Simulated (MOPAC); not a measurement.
# CH4BGaO2 (SMILES [OH][Ga]1[BH]O[CH2]1) at PM3

Aim: the adiabatic ionisation energy of CH4BGaO2 at PM3, from 2 runs. 

The results are computed with MOPAC 23.2.5.

11 further runs of the same task are left out: 1 that didn't finish, 10 set aside as unsound or not needed.

### 1 Starting point

CH4BGaO2: 9 atoms, total charge 0, spin state singlet. SMILES: `[OH][Ga]1[BH]O[CH2]1`. All atoms were displaced at random from a relaxed shape. The run starts from this shape.

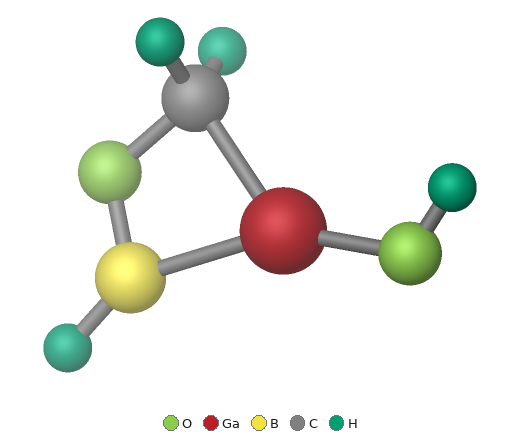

Viewed from a chosen angle; oxygen green, gallium red, boron yellow, carbon grey, hydrogen teal.

### 2 A geometry optimisation at PM3

Input file run.mop:

```
CYCLES=300 DISP MULLIK CHARGE=0 GNORM=0.02 GRADIENTS PM3 THREADS=1 AUX(PRECISION=6)
CH4BGaO2 optimise
[OH][Ga]1[BH]O[CH2]1
O     -0.133691 1     2.660819 1    -0.190818 1
Ga     0.195796 1     0.944525 1    -0.217992 1
B      1.308573 1    -0.798741 1    -0.717339 1
O      0.377333 1    -1.532192 1    -0.089544 1
C     -0.704524 1    -0.766201 1     0.497454 1
H     -0.945185 1     2.916635 1     0.294770 1
H      2.240768 1    -1.311167 1    -1.276417 1
H     -0.697942 1    -0.960630 1     1.589766 1
H     -1.653157 1    -1.109108 1     0.079564 1
```

Run with:

```console
$ mopac run.mop
```

run.out:

```text
MOPAC v23.2.5
PM3 CALCULATION RESULTS

 *  PM3        - The PM3 Hamiltonian to be used
 *
 *
 *
 *                 CHARGE ON SYSTEM = 0
 *
 *
 *
 *  THREADS=1  - MULTI-THREADING NOT USED
 *  CYCLES=    - DO A MAXIMUM OF 300 STEPS
 *  GNORM      - EXIT WHEN GRADIENT NORM DROPS BELOW 0.020
 *  AUX        - OUTPUT AUXILIARY INFORMATION
 *  GRADIENTS  - ALL GRADIENTS TO BE PRINTED
 *  DISP       - PRINT DISPERSION AND HYDROGEN BOND ENERGIES
 *  MULLIK     - THE MULLIKEN ANALYSIS TO BE PERFORMED
CYCLES=300 DISP MULLIK CHARGE=0 GNORM=0.02 GRADIENTS PM3 THREADS=1 AUX(PRECISION=6)
 CH4BGaO2 optimise
 [OH][Ga]1[BH]O[CH2]1
   ATOM   CHEMICAL          X               Y               Z
  NUMBER   SYMBOL      (ANGSTROMS)     (ANGSTROMS)     (ANGSTROMS)

     1       O         -0.13369100  *   2.66081900  *  -0.19081800  *
     2      Ga          0.19579600  *   0.94452500  *  -0.21799200  *
     3       B          1.30857300  *  -0.79874100  *  -0.71733900  *
     4       O          0.37733300  *  -1.53219200  *  -0.08954400  *
     5       C         -0.70452400  *  -0.76620100  *   0.49745400  *
     6       H         -0.94518500  *   2.91663500  *   0.29477000  *
     7       H          2.24076800  *  -1.31116700  *  -1.27641700  *
     8       H         -0.69794200  *  -0.96063000  *   1.58976600  *
     9       H         -1.65315700  *  -1.10910800  *   0.07956400  *

          CARTESIAN COORDINATES

    NO.       ATOM           X           Y           Z

     1         O         -0.1337      2.6608     -0.1908
     2        Ga          0.1958      0.9445     -0.2180
     3         B          1.3086     -0.7987     -0.7173
     4         O          0.3773     -1.5322     -0.0895
     5         C         -0.7045     -0.7662      0.4975
     6         H         -0.9452      2.9166      0.2948
     7         H          2.2408     -1.3112     -1.2764
     8         H         -0.6979     -0.9606      1.5898
     9         H         -1.6532     -1.1091      0.0796

           Empirical Formula: C H4 O2 Ga B  =     9 atoms

      MOLECULAR POINT GROUP   :   Cs

      RHF CALCULATION, NO. OF DOUBLY OCCUPIED LEVELS = 13

          Geometry optimization using EF

          DIAGONAL MATRIX USED AS START HESSIAN

 CYCLE:     1 TIME:   0.008 TIME LEFT:  2.00D  GRAD.:   131.611 HEAT: -43.39885
 CYCLE:     2 TIME:   0.008 TIME LEFT:  2.00D  GRAD.:    94.905 HEAT: -46.26554
 CYCLE:     3 TIME:   0.000 TIME LEFT:  2.00D  GRAD.:    74.269 HEAT: -47.79672
 CYCLE:     4 TIME:   0.000 TIME LEFT:  2.00D  GRAD.:    78.956 HEAT: -49.39602
 CYCLE:     5 TIME:   0.008 TIME LEFT:  2.00D  GRAD.:    65.058 HEAT: -50.49701
 CYCLE:     6 TIME:   0.000 TIME LEFT:  2.00D  GRAD.:    60.083 HEAT: -51.51891
 CYCLE:     7 TIME:   0.000 TIME LEFT:  2.00D  GRAD.:    46.686 HEAT: -52.69917
 CYCLE:     8 TIME:   0.008 TIME LEFT:  2.00D  GRAD.:    31.007 HEAT: -53.38676
 CYCLE:     9 TIME:   0.000 TIME LEFT:  2.00D  GRAD.:    16.403 HEAT: -54.05085
 CYCLE:    10 TIME:   0.000 TIME LEFT:  2.00D  GRAD.:    14.579 HEAT: -54.32668
 CYCLE:    11 TIME:   0.008 TIME LEFT:  2.00D  GRAD.:     9.671 HEAT: -54.45933
 CYCLE:    12 TIME:   0.000 TIME LEFT:  2.00D  GRAD.:     8.795 HEAT: -54.53330
 CYCLE:    13 TIME:   0.008 TIME LEFT:  2.00D  GRAD.:     5.084 HEAT: -54.59448
 CYCLE:    14 TIME:   0.000 TIME LEFT:  2.00D  GRAD.:     3.398 HEAT: -54.62595
 CYCLE:    15 TIME:   0.000 TIME LEFT:  2.00D  GRAD.:     3.899 HEAT: -54.64387
 CYCLE:    16 TIME:   0.008 TIME LEFT:  2.00D  GRAD.:     3.588 HEAT: -54.66547
 CYCLE:    17 TIME:   0.000 TIME LEFT:  2.00D  GRAD.:     2.631 HEAT: -54.67746
 CYCLE:    18 TIME:   0.000 TIME LEFT:  2.00D  GRAD.:     2.119 HEAT: -54.68453
 CYCLE:    19 TIME:   0.008 TIME LEFT:  2.00D  GRAD.:     2.400 HEAT: -54.69348
 CYCLE:    20 TIME:   0.000 TIME LEFT:  2.00D  GRAD.:     2.849 HEAT: -54.71188
 CYCLE:    21 TIME:   0.000 TIME LEFT:  2.00D  GRAD.:     2.516 HEAT: -54.72519
 CYCLE:    22 TIME:   0.000 TIME LEFT:  2.00D  GRAD.:     2.008 HEAT: -54.73668
 CYCLE:    23 TIME:   0.008 TIME LEFT:  2.00D  GRAD.:     1.596 HEAT: -54.74059
 CYCLE:    24 TIME:   0.000 TIME LEFT:  2.00D  GRAD.:     1.459 HEAT: -54.74961
 CYCLE:    25 TIME:   0.000 TIME LEFT:  2.00D  GRAD.:     1.425 HEAT: -54.75501
 CYCLE:    26 TIME:   0.008 TIME LEFT:  2.00D  GRAD.:     1.122 HEAT: -54.76178
 CYCLE:    27 TIME:   0.000 TIME LEFT:  2.00D  GRAD.:     0.634 HEAT: -54.76386
 CYCLE:    28 TIME:   0.000 TIME LEFT:  2.00D  GRAD.:     0.494 HEAT: -54.76462
 CYCLE:    29 TIME:   0.000 TIME LEFT:  2.00D  GRAD.:     0.410 HEAT: -54.76508
 CYCLE:    30 TIME:   0.008 TIME LEFT:  2.00D  GRAD.:     0.388 HEAT: -54.76566
 CYCLE:    31 TIME:   0.000 TIME LEFT:  2.00D  GRAD.:     0.431 HEAT: -54.76602
 CYCLE:    32 TIME:   0.000 TIME LEFT:  2.00D  GRAD.:     0.548 HEAT: -54.76669
 CYCLE:    33 TIME:   0.008 TIME LEFT:  2.00D  GRAD.:     0.617 HEAT: -54.76755
 CYCLE:    34 TIME:   0.000 TIME LEFT:  2.00D  GRAD.:     0.631 HEAT: -54.76923
 CYCLE:    35 TIME:   0.000 TIME LEFT:  2.00D  GRAD.:     0.449 HEAT: -54.76959
 CYCLE:    36 TIME:   0.008 TIME LEFT:  2.00D  GRAD.:     0.607 HEAT: -54.76976
 CYCLE:    37 TIME:   0.000 TIME LEFT:  2.00D  GRAD.:     0.248 HEAT: -54.77009
 CYCLE:    38 TIME:   0.000 TIME LEFT:  2.00D  GRAD.:     0.227 HEAT: -54.77015
 CYCLE:    39 TIME:   0.000 TIME LEFT:  2.00D  GRAD.:     0.402 HEAT: -54.77056
 CYCLE:    40 TIME:   0.000 TIME LEFT:  2.00D  GRAD.:     0.233 HEAT: -54.77070
 CYCLE:    41 TIME:   0.008 TIME LEFT:  2.00D  GRAD.:     0.489 HEAT: -54.77081
 CYCLE:    42 TIME:   0.000 TIME LEFT:  2.00D  GRAD.:     0.128 HEAT: -54.77095
 CYCLE:    43 TIME:   0.000 TIME LEFT:  2.00D  GRAD.:     0.054 HEAT: -54.77099
 CYCLE:    44 TIME:   0.000 TIME LEFT:  2.00D  GRAD.:     0.042 HEAT: -54.77100
 CYCLE:    45 TIME:   0.008 TIME LEFT:  2.00D  GRAD.:     0.026 HEAT: -54.77100
 CYCLE:    46 TIME:   0.000 TIME LEFT:  2.00D  GRAD.:     0.073 HEAT: -54.77095
 CYCLE:    47 TIME:   0.000 TIME LEFT:  2.00D  GRAD.:     0.036 HEAT: -54.77100
 CYCLE:    48 TIME:   0.008 TIME LEFT:  2.00D  GRAD.:     0.026 HEAT: -54.77100
 CYCLE:    49 TIME:   0.000 TIME LEFT:  2.00D  GRAD.:     0.025 HEAT: -54.77100
 CYCLE:    50 TIME:   0.000 TIME LEFT:  2.00D  GRAD.:     0.022 HEAT: -54.77100
 CYCLE:    51 TIME:   0.000 TIME LEFT:  2.00D  GRAD.:     0.023 HEAT: -54.77100
 CYCLE:    52 TIME:   0.008 TIME LEFT:  2.00D  GRAD.:     0.022 HEAT: -54.77100
 CYCLE:    53 TIME:   0.000 TIME LEFT:  2.00D  GRAD.:     0.022 HEAT: -54.77099
 CYCLE:    54 TIME:   0.000 TIME LEFT:  2.00D  GRAD.:     0.022 HEAT: -54.77099
 CYCLE:    55 TIME:   0.008 TIME LEFT:  2.00D  GRAD.:     0.020 HEAT: -54.77099

 HEAT OF FORMATION IS ESSENTIALLY STATIONARY

 -------------------------------------------------------------------------------
 CYCLES=300 DISP MULLIK CHARGE=0 GNORM=0.02 GRADIENTS PM3 THREADS=1 AUX(PRECISION=6)
 CH4BGaO2 optimise
 [OH][Ga]1[BH]O[CH2]1

     GEOMETRY OPTIMISED USING EIGENVECTOR FOLLOWING (EF).
     SCF FIELD WAS ACHIEVED

                              PM3 CALCULATION

          FINAL HEAT OF FORMATION =        -54.77099 KCAL/MOL =    -229.16182 KJ/MOL

          TOTAL ENERGY            =     -21267.99016 KCAL/MOL = ELECTRONIC ENERGY + CORE-CORE REPULSION
          ENERGY OF ATOMS         =      21213.21917 KCAL/MOL
                              SUM =        -54.77099 KCAL/MOL
          DISPERSION ENERGY       =          0.00000 KCAL/MOL
                              SUM =        -54.77099 KCAL/MOL = FINAL HEAT OF FORMATION

          TOTAL ENERGY            =       -922.26734 EV
          ELECTRONIC ENERGY       =      -2534.43190 EV
          CORE-CORE REPULSION     =       1612.16456 EV
          COSMO AREA              =        114.84 SQUARE ANGSTROMS
          COSMO VOLUME            =         99.38 CUBIC ANGSTROMS

          GRADIENT NORM           =          0.02024          =       0.00675 PER ATOM
          IONIZATION POTENTIAL    =          9.511164 EV
          HOMO LUMO ENERGIES (EV) =         -9.511 -1.400
          NO. OF FILLED LEVELS    =         13
          MOLECULAR WEIGHT        =        128.5864         POINT GROUP:  Cs

          MOLECULAR DIMENSIONS (Angstroms)

            Atom       Atom       Distance
            H     7    H     6     5.31085
            O     1    H     9     3.36196
            H     9    H     8     1.72616

          SCF CALCULATIONS        =         59

          WALL-CLOCK TIME         =      0.141 SECONDS
          COMPUTATION TIME        =      0.077 SECONDS

       FINAL  POINT  AND  DERIVATIVES

   PARAMETER     ATOM    TYPE            VALUE        GRADIENT
      1          1  O    CARTESIAN X    -0.135468      0.000498  KCAL/ANGSTROM
      2          1  O    CARTESIAN Y     2.548325      0.001114  KCAL/ANGSTROM
      3          1  O    CARTESIAN Z    -0.172927     -0.005691  KCAL/ANGSTROM
      4          2 Ga    CARTESIAN X     0.191779     -0.000714  KCAL/ANGSTROM
      5          2 Ga    CARTESIAN Y     0.801397     -0.002405  KCAL/ANGSTROM
      6          2 Ga    CARTESIAN Z    -0.202543     -0.006441  KCAL/ANGSTROM
      7          3  B    CARTESIAN X     1.250699     -0.006742  KCAL/ANGSTROM
      8          3  B    CARTESIAN Y    -0.646925     -0.002470  KCAL/ANGSTROM
      9          3  B    CARTESIAN Z    -0.714689     -0.007018  KCAL/ANGSTROM
     10          4  O    CARTESIAN X     0.381579     -0.000072  KCAL/ANGSTROM
     11          4  O    CARTESIAN Y    -1.466709     -0.000957  KCAL/ANGSTROM
     12          4  O    CARTESIAN Z    -0.094907      0.003858  KCAL/ANGSTROM
     13          5  C    CARTESIAN X    -0.675279      0.004728  KCAL/ANGSTROM
     14          5  C    CARTESIAN Y    -0.700969      0.002955  KCAL/ANGSTROM
     15          5  C    CARTESIAN Z     0.484198      0.010107  KCAL/ANGSTROM
     16          6  H    CARTESIAN X    -0.786415      0.001761  KCAL/ANGSTROM
     17          6  H    CARTESIAN Y     3.127889      0.001354  KCAL/ANGSTROM
     18          6  H    CARTESIAN Z     0.169387      0.000219  KCAL/ANGSTROM
     19          7  H    CARTESIAN X     2.163634     -0.002592  KCAL/ANGSTROM
     20          7  H    CARTESIAN Y    -1.057192     -0.001880  KCAL/ANGSTROM
     21          7  H    CARTESIAN Z    -1.240372     -0.003508  KCAL/ANGSTROM
     22          8  H    CARTESIAN X    -0.690054      0.002580  KCAL/ANGSTROM
     23          8  H    CARTESIAN Y    -0.864438     -0.000276  KCAL/ANGSTROM
     24          8  H    CARTESIAN Z     1.567073      0.003479  KCAL/ANGSTROM
     25          9  H    CARTESIAN X    -1.630529      0.000552  KCAL/ANGSTROM
     26          9  H    CARTESIAN Y    -1.015069      0.002565  KCAL/ANGSTROM
     27          9  H    CARTESIAN Z     0.050254      0.004995  KCAL/ANGSTROM

   ATOM   CHEMICAL          X               Y               Z
  NUMBER   SYMBOL      (ANGSTROMS)     (ANGSTROMS)     (ANGSTROMS)

     1       O         -0.13546820  *   2.54832483  *  -0.17292698  *
     2      Ga          0.19177913  *   0.80139677  *  -0.20254280  *
     3       B          1.25069901  *  -0.64692453  *  -0.71468895  *
     4       O          0.38157931  *  -1.46670932  *  -0.09490679  *
     5       C         -0.67527875  *  -0.70096876  *   0.48419830  *
     6       H         -0.78641512  *   3.12788927  *   0.16938731  *
     7       H          2.16363418  *  -1.05719153  *  -1.24037153  *
     8       H         -0.69005412  *  -0.86443816  *   1.56707334  *
     9       H         -1.63052901  *  -1.01506874  *   0.05025394  *

                             CARTESIAN COORDINATES

   1    O       -0.135468201     2.548324832    -0.172926984
   2   Ga        0.191779132     0.801396772    -0.202542804
   3    B        1.250699015    -0.646924528    -0.714688951
   4    O        0.381579305    -1.466709315    -0.094906795
   5    C       -0.675278755    -0.700968757     0.484198297
   6    H       -0.786415124     3.127889271     0.169387310
   7    H        2.163634179    -1.057191533    -1.240371529
   8    H       -0.690054117    -0.864438164     1.567073342
   9    H       -1.630529015    -1.015068741     0.050253943

           Empirical Formula: C H4 O2 Ga B  =     9 atoms

      MOLECULAR POINT GROUP   :   Cs

                  EIGENVALUES
 -40.62125 -34.56171 -26.90460 -22.33588 -18.10370 -17.02467 -15.75633 -15.58601
 -12.74185 -12.67194 -11.02891 -10.34755  -9.51116  -1.40038  -1.04504  -0.32935
   0.29405   0.79904   2.49699   3.80814   3.81384   4.26387   4.99427   6.29813

              NET ATOMIC CHARGES AND DIPOLE CONTRIBUTIONS

  ATOM NO.   TYPE          CHARGE      No. of ELECS.   s-Pop       p-Pop
    1          O          -0.735722        6.7357     1.79160     4.94412
    2         Ga           0.900963        2.0990     1.24585     0.85319
    3          B          -0.244625        3.2446     1.13011     2.11451
    4          O          -0.019308        6.0193     1.72452     4.29478
    5          C          -0.308823        4.3088     1.27048     3.03834
    6          H           0.200043        0.8000     0.79996
    7          H           0.085160        0.9148     0.91484
    8          H           0.061163        0.9388     0.93884
    9          H           0.061149        0.9389     0.93885
 DIPOLE           X         Y         Z       TOTAL
 POINT-CHG.     0.253    -1.580    -0.005     1.601
 HYBRID        -1.229    -0.143     0.774     1.460
 SUM           -0.976    -1.723     0.769     2.125

          ATOMIC ORBITAL ELECTRON POPULATIONS

     Atom    s        px        py        pz
    1  O   1.79160   1.58841   1.59622   1.75949
    2 Ga   1.24585   0.39202   0.17730   0.28388
    3  B   1.13011   0.73232   0.87448   0.50771
    4  O   1.72452   1.32860   1.46901   1.49717
    5  C   1.27048   0.93869   1.09254   1.00711
    6  H   0.79996
    7  H   0.91484
    8  H   0.93884
    9  H   0.93885

           MULLIKEN POPULATION ANALYSIS

        MULLIKEN POPULATIONS AND CHARGES

      NO.  ATOM   POPULATION      CHARGE
        1    O     6.738599     -0.738599
        2   Ga     1.913238      1.086762
        3    B     3.234006     -0.234006
        4    O     6.064002     -0.064002
        5    C     4.486639     -0.486639
        6    H     0.841192      0.158808
        7    H     0.898495      0.101505
        8    H     0.911911      0.088089
        9    H     0.911918      0.088082

 *                    *
 * JOB ENDED NORMALLY *
 *                    *

 TOTAL JOB TIME:             0.15 SECONDS

 == MOPAC DONE ==
```

Run time: 0.18 s. Hardware: 1 thread of Intel Xeon Platinum 8488C (Sapphire Rapids), shared host.

Step by step:

```
step  energy from the first frame kept (eV)  largest force (eV/Å)
   0                                 0.0000                3.5419
   3                                -0.2601                2.2615
   6                                -0.4033                1.2160
   9                                -0.4739                0.3010
  12                                -0.4855                0.1371
  15                                -0.4886                0.0891
  18                                -0.4898                0.0645
  21                                -0.4917                0.0566
  24                                -0.4924                0.0426
  27                                -0.4929                0.0124
  30                                -0.4929                0.0101
  33                                -0.4931                0.0127
  36                                -0.4931                0.0062
  39                                -0.4931                0.0059
  42                                -0.4931                0.0011
  45                                -0.4931                0.0016
  48                                -0.4931                0.0005
  51                                -0.4931                0.0005
  54                                -0.4931                0.0005
```

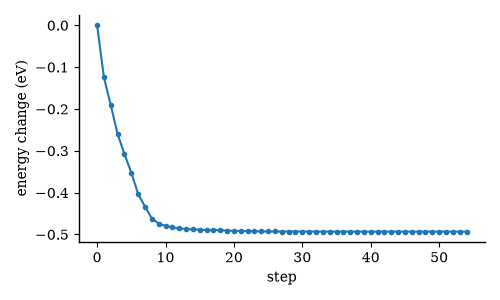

Energy along the run.

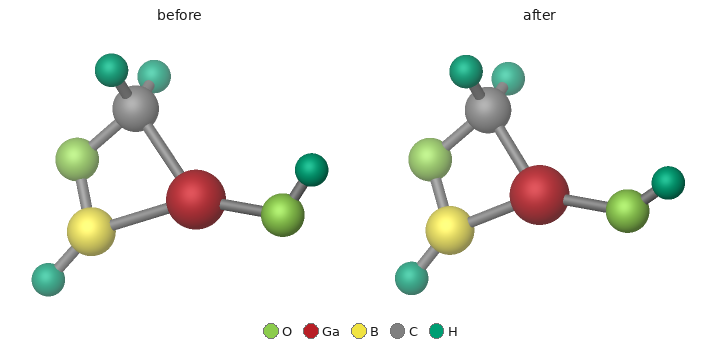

Before and after, at one scale.

After the run. Bond lengths: O1–Ga2 1.778 Å, Ga2–B3 1.866 Å, B3–O4 1.346 Å, Ga2–C5 1.866 Å, O4–C5 1.428 Å, O1–H6 0.936 Å, B3–H7 1.131 Å, C5–H8 1.095 Å, C5–H9 1.095 Å. Some angles: O1–Ga2–B3 150.7°, O1–Ga2–C5 134.4°, B3–Ga2–C5 74.9°, Ga2–B3–O4 88.8°, B3–O4–C5 109.8°, Ga2–C5–O4 86.5°, Ga2–O1–H6 137.9°, Ga2–B3–H7 150.2°, O4–B3–H7 121.0°, Ga2–C5–H8 119.4°.

(Part 1 of 2 ends here.)
